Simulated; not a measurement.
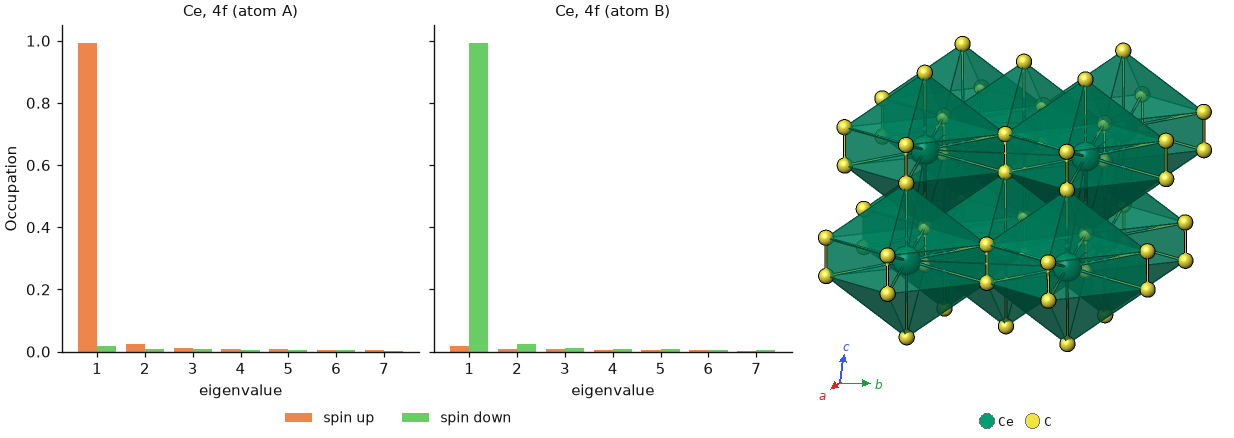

Write a caption with the findings.

Eigenvalues of the local occupation matrix of the f shell, one panel for each unlike atom (Löwdin-orthogonalised atomic projectors). The structure is drawn too. System: CeC₂, space group C2/m, 6 atoms in the cell, CaC2 type. DFT PBE+U, scalar-relativistic, plane waves, PAW, Ueff = 5 eV on Ce f, spin-polarised, 4×4×3 k mesh, Gaussian smearing of 0.05 eV.

Counting eigenvalues over 0.6 as filled, Ce (atom A) has 1 filled f state (f¹), 1 up and 0 down; the eigenvalues sum to 1.1; Ce (atom B) has 1 filled f state (f¹), 0 up and 1 down; the eigenvalues sum to 1.1.

The run may have settled in a state above the lowest, so this need not be the ground state. The k mesh is coarse for this system.

Time and hardware: the PBE+U single point behind this (6 atoms in its input) took 13 s of wall time on 4 threads of Arm Neoverse V1, with a peak memory of 0.5 GiB. The host was shared, so the time is rough. The program was a development build.
